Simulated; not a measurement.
SiHClO: geometry relaxation

- system: SiHClO
- method: B3LYP/def2-SVP, RKS

Figures and captions count atoms from 1; the log counts them from 0 in places.

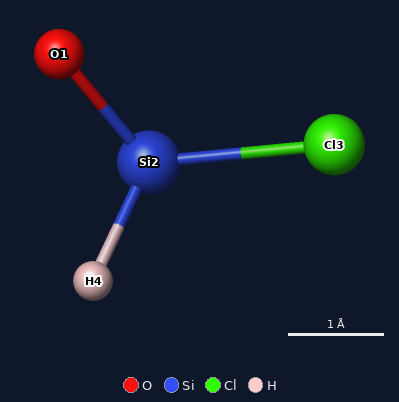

Fig. 1: The structure as given in the input (ball-and-stick view, seen on its broad side; atoms are numbered from 1 in the order of the input). Bond lengths as drawn: Cl–Si 2.03 Å, H–Si 1.48 Å and O–Si 1.65 Å.

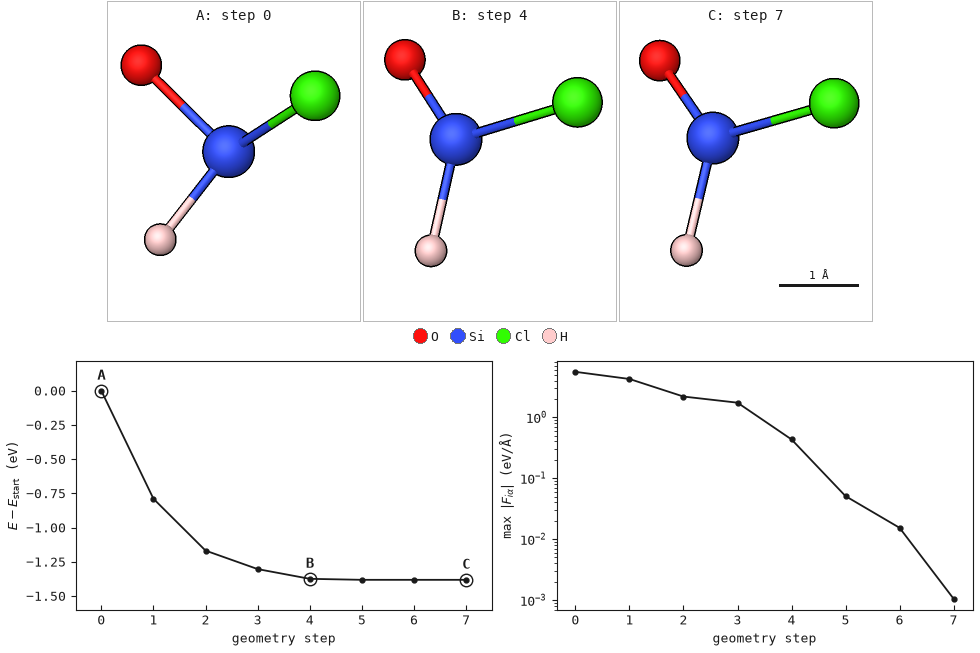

Fig. 2: Frames of the relaxation (ball-and-stick view, seen at a tilt) above the curves, on which the letters mark them (the first geometry is step 0 here and step 1 in the log).

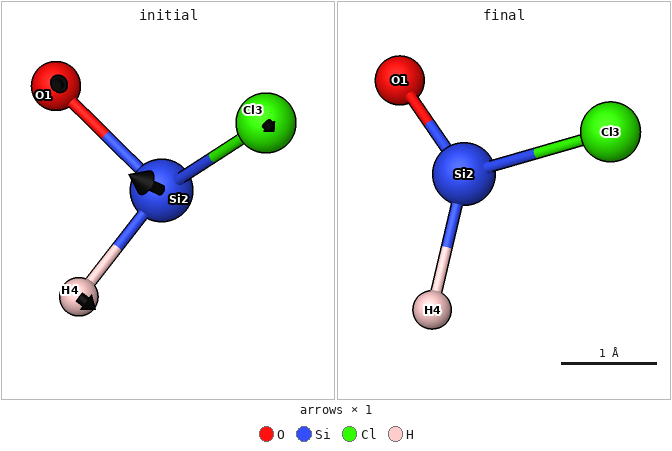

Fig. 3: Before (left) and after (right) the relaxation, at one scale (ball-and-stick view, seen at a tilt). The black arrows give the displacements, at true length. The largest move after the best rigid fit is that of Si2, 0.46 Å. By element the largest moves are Si 0.46 Å, H 0.23 Å, O 0.22 Å, Cl 0.14 Å. Among the contacts that change: O1–Si2 1.649 → 1.528 Å, Si2–Cl3 2.028 → 2.046 Å. Among the angles that change: O1–Si2–H4 101.4° → 126.6°, O1–Si2–Cl3 111.9° → 125.4°, Cl3–Si2–H4 111.6° → 108.0°. The energy falls by 1.381 eV in 7 geometry steps. Largest force component: 5.6 eV/Å at the start, 0.0011 eV/Å at the end. (Atoms are counted from 1 in the order of the input.)

These pictures come from the run below.

### Input file
```yaml
crystal:
  periodic: [false, false, false]
  atoms:
    - symbol: O
      position_ang: [0.092100, -0.719000, 1.517100]
    - symbol: Si
      position_ang: [0.084300, -0.040000, 0.014900]
    - symbol: Cl
      position_ang: [-0.523700, 1.894600, 0.060800]
    - symbol: H
      position_ang: [1.509200, -0.153100, -0.364300]
basis:
  gaussian:
    orbitals: def2-SVP
hamiltonian:
  xc: {name: B3LYP}
relax: {}
```

Launch command:
```bash
dft run molecule.yaml --threads 1 --pin off --max-ram 3480MiB --events-out events.jsonl --progress --plain --runs-dir runs
```

### The program's output
```
The last accepted step is kept in runs//last_step.txt (removed where the run ends without a failure and the disk answers)
Functional definition: B3LYP
  name "B3LYP"
  parameter a0 = 0.2
  parameter ax = 0.72
  parameter ac = 0.81
  exchange = (1 - a0 - ax)*slater_x + ax*b88_x + a0*exact_x
  correlation = (1 - ac)*vwn_rpa_c + ac*lyp_c
537 factors; integrals over basis functions are off by at most 3.2e-4 eV
mean field evaluation 1: about -22446.0871 eV, gradient 6.6e1 eV
mean field evaluation 2: about -22294.9068 eV, gradient 2.0e2 eV
mean field evaluation 4: about -22455.2273 eV, gradient 1.6e1 eV
mean field evaluation 8: about -22455.9044 eV, gradient 3.5e-1 eV
mean field evaluation 16: about -22455.9032 eV, gradient 3.8e-5 eV
mean field -22455.90320028 eV, -825.2392214526 hartree, gradient 3.8e-5 eV, S^2 0.000000; 0 other end points of the search recorded, 0 dependent functions left out
the calculation of the forces begins
reference -22455.90337907 eV, -825.2392280228 hartree; 20, 20 occupied and 35, 35 virtual orbitals, 537 factors
relax step   1: F+E_penalty+E_count = -22455.90320028 eV  Δ(F+E_penalty+E_count) = +0.000e0 eV  max|allowed force component| = 5.551e0 eV/Å  Δτ_max = 0.0000 Å  (27 SCF iters, accepted)
these checks for a lower state are left out or cut short: starts, cluster_reference, orbital_swaps, neighbouring_geometries, increment
537 factors; integrals over basis functions are off by at most 3.0e-4 eV
mean field -22456.69229069 eV, -825.2682199901 hartree, gradient 8.4e-5 eV, S^2 0.000000; 0 other end points of the search recorded, 0 dependent functions left out
the calculation of the forces begins
reference -22456.69247240 eV, -825.2682266680 hartree; 20, 20 occupied and 35, 35 virtual orbitals, 537 factors
relax step   2: F+E_penalty+E_count = -22456.69229069 eV  Δ(F+E_penalty+E_count) = -7.891e-1 eV  max|allowed force component| = 4.240e0 eV/Å  Δτ_max = 0.1949 Å  (29 SCF iters, accepted)
these checks for a lower state are left out or cut short: starts, cluster_reference, orbital_swaps, neighbouring_geometries, increment
537 factors; integrals over basis functions are off by at most 3.1e-4 eV
mean field -22457.07110237 eV, -825.2821410628 hartree, gradient 3.9e-5 eV, S^2 0.000000; 0 other end points of the search recorded, 0 dependent functions left out
the calculation of the forces begins
reference -22457.07128550 eV, -825.2821477926 hartree; 20, 20 occupied and 35, 35 virtual orbitals, 537 factors
relax step   3: F+E_penalty+E_count = -22457.07110237 eV  Δ(F+E_penalty+E_count) = -3.788e-1 eV  max|allowed force component| = 2.183e0 eV/Å  Δτ_max = 0.1956 Å  (28 SCF iters, accepted)
these checks for a lower state are left out or cut short: starts, cluster_reference, orbital_swaps, neighbouring_geometries, increment
537 factors; integrals over basis functions are off by at most 2.6e-4 eV
mean field evaluation 32: about -22457.2054 eV, gradient 3.0e-1 eV
mean field -22457.20621000 eV, -825.2871061763 hartree, gradient 1.9e-5 eV, S^2 0.000000; 0 other end points of the search recorded, 0 dependent functions left out
the calculation of the forces begins
reference -22457.20639436 eV, -825.2871129513 hartree; 20, 20 occupied and 35, 35 virtual orbitals, 537 factors
relax step   4: F+E_penalty+E_count = -22457.20621000 eV  Δ(F+E_penalty+E_count) = -1.351e-1 eV  max|allowed force component| = 1.732e0 eV/Å  Δτ_max = 0.1199 Å  (28 SCF iters, accepted)
these checks for a lower state are left out or cut short: starts, cluster_reference, orbital_swaps, neighbouring_geometries, increment
537 factors; integrals over basis functions are off by at most 2.5e-4 eV
mean field -22457.27724805 eV, -825.2897167766 hartree, gradient 6.3e-6 eV, S^2 0.000000; 0 other end points of the search recorded, 0 dependent functions left out
the calculation of the forces begins
reference -22457.27742872 eV, -825.2897234160 hartree; 20, 20 occupied and 35, 35 virtual orbitals, 537 factors
relax step   5: F+E_penalty+E_count = -22457.27724805 eV  Δ(F+E_penalty+E_count) = -7.104e-2 eV  max|allowed force component| = 4.323e-1 eV/Å  Δτ_max = 0.1012 Å  (28 SCF iters, accepted)
these checks for a lower state are left out or cut short: starts, cluster_reference, orbital_swaps, neighbouring_geometries, increment
537 factors; integrals over basis functions are off by at most 2.6e-4 eV
mean field -22457.28454094 eV, -825.2899847855 hartree, gradient 4.3e-5 eV, S^2 0.000000; 0 other end points of the search recorded, 0 dependent functions left out
the calculation of the forces begins
reference -22457.28472208 eV, -825.2899914423 hartree; 20, 20 occupied and 35, 35 virtual orbitals, 537 factors
relax step   6: F+E_penalty+E_count = -22457.28454094 eV  Δ(F+E_penalty+E_count) = -7.293e-3 eV  max|allowed force component| = 5.078e-2 eV/Å  Δτ_max = 0.0218 Å  (24 SCF iters, accepted)
these checks for a lower state are left out or cut short: starts, cluster_reference, orbital_swaps, neighbouring_geometries, increment
537 factors; integrals over basis functions are off by at most 2.6e-4 eV
mean field -22457.28457888 eV, -825.2899861795 hartree, gradient 5.6e-5 eV, S^2 0.000000; 0 other end points of the search recorded, 0 dependent functions left out
the calculation of the forces begins
reference -22457.28476000 eV, -825.2899928355 hartree; 20, 20 occupied and 35, 35 virtual orbitals, 537 factors
relax step   7: F+E_penalty+E_count = -22457.28457888 eV  Δ(F+E_penalty+E_count) = -3.793e-5 eV  max|allowed force component| = 1.535e-2 eV/Å  Δτ_max = 0.0018 Å  (19 SCF iters, accepted)
these checks for a lower state are left out or cut short: starts, cluster_reference, orbital_swaps, neighbouring_geometries, increment
537 factors; integrals over basis functions are off by at most 2.6e-4 eV
mean field -22457.28458426 eV, -825.2899863772 hartree, gradient 1.9e-5 eV, S^2 0.000000; 0 other end points of the search recorded, 0 dependent functions left out
the calculation of the forces begins
reference -22457.28476538 eV, -825.2899930335 hartree; 20, 20 occupied and 35, 35 virtual orbitals, 537 factors
relax step   8: F+E_penalty+E_count = -22457.28458426 eV  Δ(F+E_penalty+E_count) = -5.380e-6 eV  max|allowed force component| = 1.053e-3 eV/Å  Δτ_max = 0.0008 Å  (18 SCF iters, accepted)
537 factors; integrals over basis functions are off by at most 2.6e-4 eV
mean field evaluation 64: about -22457.2826 eV, gradient 9.9e-1 eV
mean field -22457.28458426 eV, -825.2899863772 hartree, gradient 1.9e-5 eV, S^2 0.000000; 1 other end points of the search recorded, 0 dependent functions left out
the calculation of the forces begins
reference -22457.28476538 eV, -825.2899930335 hartree; 20, 20 occupied and 35, 35 virtual orbitals, 537 factors
Total energy: -22457.28476538 eV, -825.2899930335 hartree
Atom 0 at    -0.077865    -0.856907     1.502632 Å, force    -0.000632    -0.000198     0.000521 eV/Å
Atom 1 at     0.341620     0.086809     0.376103 Å, force     0.000527     0.001053    -0.000678 eV/Å
Atom 2 at    -0.557640     1.868307    -0.075939 Å, force    -0.000057    -0.000662     0.000395 eV/Å
Atom 3 at     1.455785    -0.115709    -0.574296 Å, force     0.000161    -0.000193    -0.000238 eV/Å
Dipole moment:     0.280516     0.288032    -0.494836 e Å
```

### Trajectory as extended XYZ (Å, eV, eV/Å), 8 frames, from step=1 to step=8
```
4
Properties=species:S:1:pos:R:3:forces:R:3 step=1 energy=-22455.90320
O     0.0921   -0.7190    1.5171   -0.8605   0.7176  -3.5980
Si    0.0843   -0.0400    0.0149    1.4647  -1.2003   5.5512
Cl   -0.5237    1.8946    0.0608   -0.5429   0.5669  -0.7462
H     1.5092   -0.1531   -0.3643   -0.0613  -0.0842  -1.2071
4
Properties=species:S:1:pos:R:3:forces:R:3 step=2 energy=-22456.69229
O     0.0293   -0.8147    1.5318   -0.3207   1.5787  -3.1991
Si    0.1833    0.0370    0.1640    0.9825  -1.4403   4.2398
Cl   -0.5821    1.9442   -0.0038   -0.0243  -0.3772  -0.4144
H     1.5314   -0.1840   -0.4635   -0.6375   0.2389  -0.6263
4
Properties=species:S:1:pos:R:3:forces:R:3 step=3 energy=-22457.07110
O    -0.0433   -0.8757    1.5318    0.3026   1.7558  -2.1833
Si    0.2877    0.0946    0.3191    0.3356  -1.3048   1.7929
Cl   -0.6134    1.9510   -0.0589    0.4216  -0.9000   0.0303
H     1.5309   -0.1873   -0.5635   -1.0598   0.4490   0.3600
4
Properties=species:S:1:pos:R:3:forces:R:3 step=4 energy=-22457.20621
O    -0.0179   -0.8978    1.4643   -0.7650  -0.9681   1.5271
Si    0.3060    0.1183    0.4119    0.9842   0.7820  -1.7317
Cl   -0.5513    1.9006   -0.1125   -0.1038  -0.0506   0.1901
H     1.4250   -0.1385   -0.5352   -0.1153   0.2367   0.0145
4
Properties=species:S:1:pos:R:3:forces:R:3 step=5 energy=-22457.27725
O    -0.0917   -0.8399    1.5024    0.0267  -0.2617   0.1737
Si    0.3576    0.0751    0.3702   -0.3401   0.4323   0.0033
Cl   -0.5613    1.8598   -0.0659    0.1007  -0.0919  -0.0283
H     1.4573   -0.1124   -0.5782    0.2127  -0.0787  -0.1486
4
Properties=species:S:1:pos:R:3:forces:R:3 step=6 energy=-22457.28454
O    -0.0781   -0.8569    1.5030   -0.0039  -0.0167   0.0156
Si    0.3421    0.0856    0.3764   -0.0160   0.0508  -0.0203
Cl   -0.5576    1.8688   -0.0763    0.0127  -0.0278   0.0078
H     1.4556   -0.1150   -0.5745    0.0072  -0.0063  -0.0031
4
Properties=species:S:1:pos:R:3:forces:R:3 step=7 energy=-22457.28458
O    -0.0779   -0.8567    1.5023    0.0027   0.0073  -0.0073
Si    0.3418    0.0873    0.3758   -0.0030  -0.0154   0.0123
Cl   -0.5581    1.8683   -0.0755   -0.0005   0.0047  -0.0025
H     1.4560   -0.1164   -0.5741    0.0007   0.0034  -0.0025
4
Properties=species:S:1:pos:R:3:forces:R:3 step=8 energy=-22457.28458
O    -0.0779   -0.8569    1.5026   -0.0006  -0.0002   0.0005
Si    0.3416    0.0868    0.3761    0.0005   0.0011  -0.0007
Cl   -0.5576    1.8683   -0.0759   -0.0001  -0.0007   0.0004
H     1.4558   -0.1157   -0.5743    0.0002  -0.0002  -0.0002
```

### Summary

| quantity | value |
| --- | --- |
| outcome | converged |
| total energy | −825.289993 hartree |
| basis functions | 55 |
| largest force | 0.001 eV/Å |
| SCF solution under orbital rotations | stable |
| dipole moment | 3.06 D |
| hardware | 1 thread of AMD EPYC (Zen 5), 64 GiB of memory available, shared host |
| wall time | 6.3 s |
| peak memory | 0.14 GiB |
